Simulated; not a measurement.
# Nudged elastic band of Ti36O71 (part 1 of 4)

System: Ti36O71 (defect cell, 107 atoms in the cell).
Method: DFT, PBEsol, PAW, plane waves.

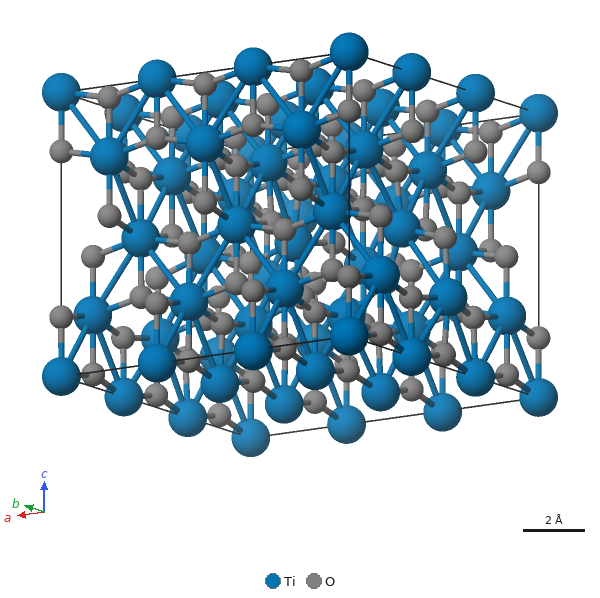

The structure as given in the input (ball-and-stick view of the cell of the calculation, seen at an oblique angle). An atom can appear more than once, as a periodic image.

**The input**
```yaml
crystal:
  lattice:
    - [11.311282, 0.000005, -0.000027]
    - [0.000005, 11.311282, -0.000027]
    - [-0.000023, -0.000023, 9.548388]
  atoms:
    - { symbol: Ti, position: [0.999924, 0.999898, 0.000656] }
    - { symbol: Ti, position: [0.000765, 0.331381, 0.999930] }
    - { symbol: Ti, position: [0.000681, 0.668549, 0.000093] }
    - { symbol: Ti, position: [0.333411, 0.999979, 0.995919] }
    - { symbol: Ti, position: [0.333361, 0.327099, 0.996523] }
    - { symbol: Ti, position: [0.333247, 0.672838, 0.996498] }
    - { symbol: Ti, position: [0.667186, 0.999868, 0.000157] }
    - { symbol: Ti, position: [0.666404, 0.330446, 0.999941] }
    - { symbol: Ti, position: [0.666589, 0.669229, 0.999610] }
    - { symbol: Ti, position: [0.000451, 0.167066, 0.251276] }
    - { symbol: Ti, position: [0.985261, 0.500424, 0.242439] }
    - { symbol: Ti, position: [0.999973, 0.834124, 0.251341] }
    - { symbol: Ti, position: [0.333074, 0.165506, 0.249934] }
    - { symbol: Ti, position: [0.339255, 0.500478, 0.226611] }
    - { symbol: Ti, position: [0.332831, 0.835554, 0.249813] }
    - { symbol: Ti, position: [0.666027, 0.166698, 0.251594] }
    - { symbol: Ti, position: [0.661651, 0.500784, 0.243201] }
    - { symbol: Ti, position: [0.665587, 0.834565, 0.251377] }
    - { symbol: Ti, position: [0.165001, 0.000486, 0.749922] }
    - { symbol: Ti, position: [0.166354, 0.332291, 0.751482] }
    - { symbol: Ti, position: [0.166265, 0.668889, 0.751425] }
    - { symbol: Ti, position: [0.500573, 0.000442, 0.749647] }
    - { symbol: Ti, position: [0.499343, 0.331547, 0.751434] }
    - { symbol: Ti, position: [0.499313, 0.669200, 0.751688] }
    - { symbol: Ti, position: [0.832899, 0.000534, 0.750686] }
    - { symbol: Ti, position: [0.832900, 0.330249, 0.752715] }
    - { symbol: Ti, position: [0.833072, 0.670762, 0.752287] }
    - { symbol: Ti, position: [0.167977, 0.166012, 0.499733] }
    - { symbol: Ti, position: [0.147255, 0.499942, 0.508504] }
    - { symbol: Ti, position: [0.167812, 0.833646, 0.499491] }
    - { symbol: Ti, position: [0.499963, 0.166039, 0.499088] }
    - { symbol: Ti, position: [0.521065, 0.500087, 0.511450] }
    - { symbol: Ti, position: [0.499676, 0.833592, 0.499188] }
    - { symbol: Ti, position: [0.834274, 0.165920, 0.499306] }
    - { symbol: Ti, position: [0.834287, 0.499388, 0.512060] }
    - { symbol: Ti, position: [0.833815, 0.833281, 0.499306] }
    - { symbol: O, position: [0.000329, 0.000128, 0.209215] }
    - { symbol: O, position: [0.006185, 0.335502, 0.209837] }
    - { symbol: O, position: [0.006138, 0.664874, 0.209626] }
    - { symbol: O, position: [0.333514, 0.000180, 0.205940] }
    - { symbol: O, position: [0.337786, 0.331975, 0.202651] }
    - { symbol: O, position: [0.337804, 0.668442, 0.202632] }
    - { symbol: O, position: [0.668111, 0.000213, 0.208879] }
    - { symbol: O, position: [0.660342, 0.334161, 0.208944] }
    - { symbol: O, position: [0.660375, 0.666088, 0.209234] }
    - { symbol: O, position: [0.000709, 0.169072, 0.458427] }
    - { symbol: O, position: [0.995755, 0.500594, 0.452952] }
    - { symbol: O, position: [0.000630, 0.831766, 0.458317] }
    - { symbol: O, position: [0.333161, 0.165963, 0.456846] }
    - { symbol: O, position: [0.333031, 0.835294, 0.456826] }
    - { symbol: O, position: [0.666159, 0.170860, 0.458781] }
    - { symbol: O, position: [0.671751, 0.500420, 0.460713] }
    - { symbol: O, position: [0.665998, 0.830143, 0.458847] }
    - { symbol: O, position: [0.999029, 0.167276, 0.043775] }
    - { symbol: O, position: [0.999245, 0.500214, 0.042456] }
    - { symbol: O, position: [0.999079, 0.833308, 0.043625] }
    - { symbol: O, position: [0.331823, 0.165294, 0.039651] }
    - { symbol: O, position: [0.333079, 0.500400, 0.033710] }
    - { symbol: O, position: [0.331932, 0.835265, 0.039637] }
    - { symbol: O, position: [0.667190, 0.166838, 0.043149] }
    - { symbol: O, position: [0.661232, 0.500297, 0.044277] }
    - { symbol: O, position: [0.666953, 0.833595, 0.043318] }
    - { symbol: O, position: [0.999590, 0.999922, 0.792594] }
    - { symbol: O, position: [0.999765, 0.332652, 0.793311] }
    - { symbol: O, position: [0.999696, 0.666822, 0.793252] }
    - { symbol: O, position: [0.333294, 0.999807, 0.790443] }
    - { symbol: O, position: [0.333243, 0.332654, 0.790910] }
    - { symbol: O, position: [0.333187, 0.667097, 0.790963] }
    - { symbol: O, position: [0.666865, 0.999758, 0.792458] }
    - { symbol: O, position: [0.666923, 0.332742, 0.792297] }
    - { symbol: O, position: [0.666977, 0.667092, 0.792492] }
    - { symbol: O, position: [0.167475, 0.167072, 0.291947] }
    - { symbol: O, position: [0.200145, 0.500097, 0.325773] }
    - { symbol: O, position: [0.167329, 0.832730, 0.291996] }
    - { symbol: O, position: [0.499894, 0.164507, 0.292578] }
    - { symbol: O, position: [0.488515, 0.500333, 0.313129] }
    - { symbol: O, position: [0.499796, 0.835242, 0.292482] }
    - { symbol: O, position: [0.833599, 0.169427, 0.292705] }
    - { symbol: O, position: [0.828791, 0.500051, 0.285444] }
    - { symbol: O, position: [0.833450, 0.830414, 0.292746] }
    - { symbol: O, position: [0.165814, 0.000604, 0.956663] }
    - { symbol: O, position: [0.166475, 0.333320, 0.958196] }
    - { symbol: O, position: [0.166389, 0.667889, 0.958145] }
    - { symbol: O, position: [0.500256, 0.000576, 0.956660] }
    - { symbol: O, position: [0.499918, 0.331575, 0.956839] }
    - { symbol: O, position: [0.499897, 0.669589, 0.956856] }
    - { symbol: O, position: [0.833228, 0.000562, 0.957847] }
    - { symbol: O, position: [0.832757, 0.334804, 0.959747] }
    - { symbol: O, position: [0.832769, 0.666170, 0.959957] }
    - { symbol: O, position: [0.165902, 0.000202, 0.541203] }
    - { symbol: O, position: [0.172148, 0.335932, 0.543152] }
    - { symbol: O, position: [0.172916, 0.664554, 0.543286] }
    - { symbol: O, position: [0.500343, 0.000263, 0.541050] }
    - { symbol: O, position: [0.490268, 0.336863, 0.541646] }
    - { symbol: O, position: [0.490187, 0.663628, 0.541495] }
    - { symbol: O, position: [0.832561, 0.000144, 0.541297] }
    - { symbol: O, position: [0.834522, 0.333718, 0.543758] }
    - { symbol: O, position: [0.834342, 0.666709, 0.544099] }
    - { symbol: O, position: [0.166099, 0.166935, 0.706822] }
    - { symbol: O, position: [0.165687, 0.500059, 0.711338] }
    - { symbol: O, position: [0.165818, 0.833354, 0.706926] }
    - { symbol: O, position: [0.500972, 0.167038, 0.706336] }
    - { symbol: O, position: [0.503138, 0.500216, 0.712065] }
    - { symbol: O, position: [0.500991, 0.833168, 0.706195] }
    - { symbol: O, position: [0.833643, 0.166421, 0.708195] }
    - { symbol: O, position: [0.834235, 0.499984, 0.709256] }
    - { symbol: O, position: [0.833606, 0.833883, 0.708377] }
  symmetry: { detect: false }
kpoints:
  mp_grid: { grid: [1, 1, 1], shift: [0.25, 0.25, 0.25] }
hamiltonian:
  xc: pbesol
scf:
  occupations: { method: fermi_dirac, width: 0.01 }
neb:
  images: 5
  f_tol: 0.06
  max_iterations: 90
  relax_end_points: true
  final_atoms:
    - { symbol: Ti, position: [0.999924, 0.999898, 0.000656] }
    - { symbol: Ti, position: [0.000765, 0.331381, 0.999930] }
    - { symbol: Ti, position: [0.000681, 0.668549, 0.000093] }
    - { symbol: Ti, position: [0.333411, 0.999979, 0.995919] }
    - { symbol: Ti, position: [0.333361, 0.327099, 0.996523] }
    - { symbol: Ti, position: [0.333247, 0.672838, 0.996498] }
    - { symbol: Ti, position: [0.667186, 0.999868, 0.000157] }
    - { symbol: Ti, position: [0.666404, 0.330446, 0.999941] }
    - { symbol: Ti, position: [0.666589, 0.669229, 0.999610] }
    - { symbol: Ti, position: [0.000451, 0.167066, 0.251276] }
    - { symbol: Ti, position: [0.985261, 0.500424, 0.242439] }
    - { symbol: Ti, position: [0.999973, 0.834124, 0.251341] }
    - { symbol: Ti, position: [0.333074, 0.165506, 0.249934] }
    - { symbol: Ti, position: [0.339255, 0.500478, 0.226611] }
    - { symbol: Ti, position: [0.332831, 0.835554, 0.249813] }
    - { symbol: Ti, position: [0.666027, 0.166698, 0.251594] }
    - { symbol: Ti, position: [0.661651, 0.500784, 0.243201] }
    - { symbol: Ti, position: [0.665587, 0.834565, 0.251377] }
    - { symbol: Ti, position: [0.165001, 0.000486, 0.749922] }
    - { symbol: Ti, position: [0.166354, 0.332291, 0.751482] }
    - { symbol: Ti, position: [0.166265, 0.668889, 0.751425] }
    - { symbol: Ti, position: [0.500573, 0.000442, 0.749647] }
    - { symbol: Ti, position: [0.499343, 0.331547, 0.751434] }
    - { symbol: Ti, position: [0.499313, 0.669200, 0.751688] }
    - { symbol: Ti, position: [0.832899, 0.000534, 0.750686] }
    - { symbol: Ti, position: [0.832900, 0.330249, 0.752715] }
    - { symbol: Ti, position: [0.833072, 0.670762, 0.752287] }
    - { symbol: Ti, position: [0.167977, 0.166012, 0.499733] }
    - { symbol: Ti, position: [0.147255, 0.499942, 0.508504] }
    - { symbol: Ti, position: [0.167812, 0.833646, 0.499491] }
    - { symbol: Ti, position: [0.499963, 0.166039, 0.499088] }
    - { symbol: Ti, position: [0.521065, 0.500087, 0.511450] }
    - { symbol: Ti, position: [0.499676, 0.833592, 0.499188] }
    - { symbol: Ti, position: [0.834274, 0.165920, 0.499306] }
    - { symbol: Ti, position: [0.834287, 0.499388, 0.512060] }
    - { symbol: Ti, position: [0.833815, 0.833281, 0.499306] }
    - { symbol: O, position: [0.000329, 0.000128, 0.209215] }
    - { symbol: O, position: [0.006185, 0.335502, 0.209837] }
    - { symbol: O, position: [0.006138, 0.664874, 0.209626] }
    - { symbol: O, position: [0.333514, 0.000180, 0.205940] }
    - { symbol: O, position: [0.337786, 0.331975, 0.202651] }
    - { symbol: O, position: [0.337804, 0.668442, 0.202632] }
    - { symbol: O, position: [0.668111, 0.000213, 0.208879] }
    - { symbol: O, position: [0.660342, 0.334161, 0.208944] }
    - { symbol: O, position: [0.660375, 0.666088, 0.209234] }
    - { symbol: O, position: [0.000709, 0.169072, 0.458427] }
    - { symbol: O, position: [0.995755, 0.500594, 0.452952] }
    - { symbol: O, position: [0.000630, 0.831766, 0.458317] }
    - { symbol: O, position: [0.333161, 0.165963, 0.456846] }
    - { symbol: O, position: [0.333031, 0.835294, 0.456826] }
    - { symbol: O, position: [0.666159, 0.170860, 0.458781] }
    - { symbol: O, position: [0.671751, 0.500420, 0.460713] }
    - { symbol: O, position: [0.665998, 0.830143, 0.458847] }
    - { symbol: O, position: [0.999029, 0.167276, 0.043775] }
    - { symbol: O, position: [0.999245, 0.500214, 0.042456] }
    - { symbol: O, position: [0.999079, 0.833308, 0.043625] }
    - { symbol: O, position: [0.331823, 0.165294, 0.039651] }
    - { symbol: O, position: [0.333079, 0.500400, 0.033710] }
    - { symbol: O, position: [0.331932, 0.835265, 0.039637] }
    - { symbol: O, position: [0.667190, 0.166838, 0.043149] }
    - { symbol: O, position: [0.661232, 0.500297, 0.044277] }
    - { symbol: O, position: [0.666953, 0.833595, 0.043318] }
    - { symbol: O, position: [0.999590, 0.999922, 0.792594] }
    - { symbol: O, position: [0.999765, 0.332652, 0.793311] }
    - { symbol: O, position: [0.999696, 0.666822, 0.793252] }
    - { symbol: O, position: [0.333294, 0.999807, 0.790443] }
    - { symbol: O, position: [0.333243, 0.332654, 0.790910] }
    - { symbol: O, position: [0.333187, 0.667097, 0.790963] }
    - { symbol: O, position: [0.666865, 0.999758, 0.792458] }
    - { symbol: O, position: [0.666923, 0.332742, 0.792297] }
    - { symbol: O, position: [0.666977, 0.667092, 0.792492] }
    - { symbol: O, position: [0.167475, 0.167072, 0.291947] }
    - { symbol: O, position: [0.200145, 0.500097, 0.325773] }
    - { symbol: O, position: [0.167329, 0.832730, 0.291996] }
    - { symbol: O, position: [0.499894, 0.164507, 0.292578] }
    - { symbol: O, position: [0.488515, 0.500333, 0.313129] }
    - { symbol: O, position: [0.499796, 0.835242, 0.292482] }
    - { symbol: O, position: [0.833599, 0.169427, 0.292705] }
    - { symbol: O, position: [0.828791, 0.500051, 0.285444] }
    - { symbol: O, position: [0.833450, 0.830414, 0.292746] }
    - { symbol: O, position: [0.165814, 0.000604, 0.956663] }
    - { symbol: O, position: [0.166475, 0.333320, 0.958196] }
    - { symbol: O, position: [0.166389, 0.667889, 0.958145] }
    - { symbol: O, position: [0.500256, 0.000576, 0.956660] }
    - { symbol: O, position: [0.499918, 0.331575, 0.956839] }
    - { symbol: O, position: [0.499897, 0.669589, 0.956856] }
    - { symbol: O, position: [0.833228, 0.000562, 0.957847] }
    - { symbol: O, position: [0.832757, 0.334804, 0.959747] }
    - { symbol: O, position: [0.832769, 0.666170, 0.959957] }
    - { symbol: O, position: [0.165902, 0.000202, 0.541203] }
    - { symbol: O, position: [0.333330, 0.500000, 0.457570] }
    - { symbol: O, position: [0.172916, 0.664554, 0.543286] }
    - { symbol: O, position: [0.500343, 0.000263, 0.541050] }
    - { symbol: O, position: [0.490268, 0.336863, 0.541646] }
    - { symbol: O, position: [0.490187, 0.663628, 0.541495] }
    - { symbol: O, position: [0.832561, 0.000144, 0.541297] }
    - { symbol: O, position: [0.834522, 0.333718, 0.543758] }
    - { symbol: O, position: [0.834342, 0.666709, 0.544099] }
    - { symbol: O, position: [0.166099, 0.166935, 0.706822] }
    - { symbol: O, position: [0.165687, 0.500059, 0.711338] }
    - { symbol: O, position: [0.165818, 0.833354, 0.706926] }
    - { symbol: O, position: [0.500972, 0.167038, 0.706336] }
    - { symbol: O, position: [0.503138, 0.500216, 0.712065] }
    - { symbol: O, position: [0.500991, 0.833168, 0.706195] }
    - { symbol: O, position: [0.833643, 0.166421, 0.708195] }
    - { symbol: O, position: [0.834235, 0.499984, 0.709256] }
    - { symbol: O, position: [0.833606, 0.833883, 0.708377] }
```

Hardware: 1 × NVIDIA H100 80GB HBM3, 4 threads of AMD EPYC, 45 GiB of memory available, shared host.

Launched with:
```bash
dft run in.yaml --threads 4 --pin off --max-ram 42750MiB --runs-dir r --events-out ev --progress --plain --backend cuda --devices 0, --max-vram 37GiB
```

**Output**
```
Pseudopotentials: kind: paw
Functional definition: PBEsol
  exchange = pbesol_x
  correlation = pbesol_c
parallel-image band execution: 3 concurrent image workers
NEB image 0
Crystal: 107 atoms, lattice volume = 1221.669 Å³
Basis set: ecut = 420 eV, 23803 PW (Γ), exchange–correlation on 160×160×128 points (8 copies of the dense FFT grid, shifted against one another)
Bands: 536, of which v1, the nominal top of the filled ones, is band 429 counted from 1 (428 counted from 0)
Symmetry: 1 space group operations
k-points: 1
Non-local potential: Ti, projectors of the file, l = 0: 3, l = 1: 2, l = 2: 3, l = 3: 1
Non-local potential: O, projectors of the file, l = 0: 2, l = 1: 2, l = 2: 1
PAW form: soft (Blöchl's): semilocal exchange-correlation on the pseudo side does not see the compensation charge
PAW frozen core: Ti, regenerated for the run's functional, and the local potential with it (the file was generated under x = pbe(κ = 0.804, μ = 0.2195149727645171), c = pbe(β = 0.06672455060314922))
PAW frozen core: O, regenerated for the run's functional, and the local potential with it (the file was generated under x = pbe(κ = 0.804, μ = 0.2195149727645171), c = pbe(β = 0.06672455060314922))
PAW one-centre angular grid: Ti, 590 points (default); XC on 64 Gauss nodes
PAW one-centre angular grid: O, 110 points (default); XC on 64 Gauss nodes
Initial density: superposition of atomic densities (neutral atoms: chi_scale 0, normalization atom), corrected by the library's trained network
Initial wavefunctions: pseudopotential atomic-orbital guess
Functional: x = pbesol(κ = 0.804, μ = 0.12345679012345678), c = pbesol(β = 0.046)
```

Timing: the PBEsol path search behind this (107 atoms in its input) took 2.6 min on one NVIDIA H100 GPU, with 4 threads of AMD EPYC 7R13. The machine was shared, and the program was a development build.
